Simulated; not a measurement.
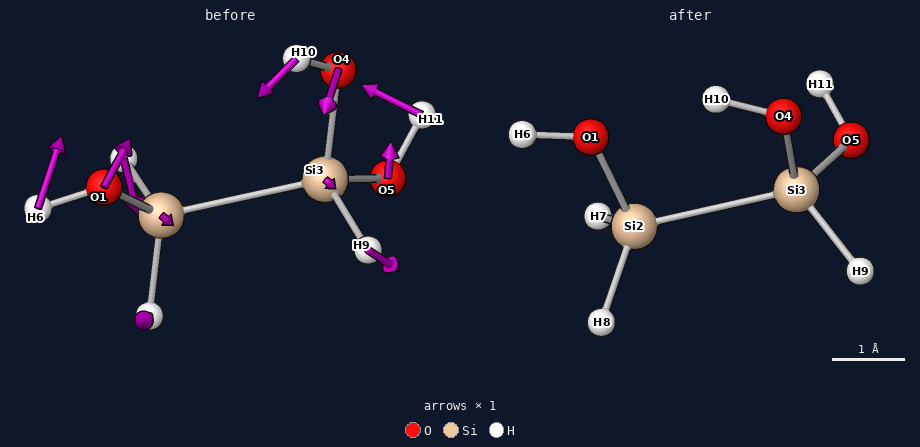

The structure of Si₂H₆O₃ (coarse preliminary run) before (left) and after (right) a relaxation, at one scale. The purple arrows give the displacements, at their true length.

A ball-and-stick model, seen from a free direction.

The start comes from a force field.

Theory: RKS PBE-D4/def2-SVP. Settings: force threshold 0.03 eV/Å; at most 200 steps.

**Summarise the run.**

The largest move after the best rigid fit is that of H6, 1.13 Å. By element the largest moves are H 1.13 Å, O 0.96 Å, Si 0.25 Å. Among the contacts that change: O1–Si2 1.603 → 1.713 Å, O5–H11 1.031 → 0.973 Å, Si2–H8 1.466 → 1.512 Å, O4–H10 1.008 → 0.984 Å. Bond angles that change, for instance: O1–Si2–Si3 109.6° → 95.5°, Si2–Si3–O4 110.2° → 98.6°, O4–Si3–O5 105.9° → 114.1°. Among other motions, groups turn about Si3–O5 by about 65°, Si3–O4 by about 60°, Si2–Si3 by about 60°. The energy falls by 0.502 eV in 17 accepted moves (18 points after the start). Largest force component: 2.5 eV/Å at the start, 0.02 eV/Å at the end. The line search rejected the trial step at point 7 of the run, counted from 0.

Time and hardware: the run behind this (11 atoms in its input) took 7.5 s on 4 threads of AMD EPYC 9R45. Launch command: `dft run in.yaml --threads 4 --pin off --events-out ev --progress --plain --max-ram 10444MiB`. The host was shared, and the program was a development build.
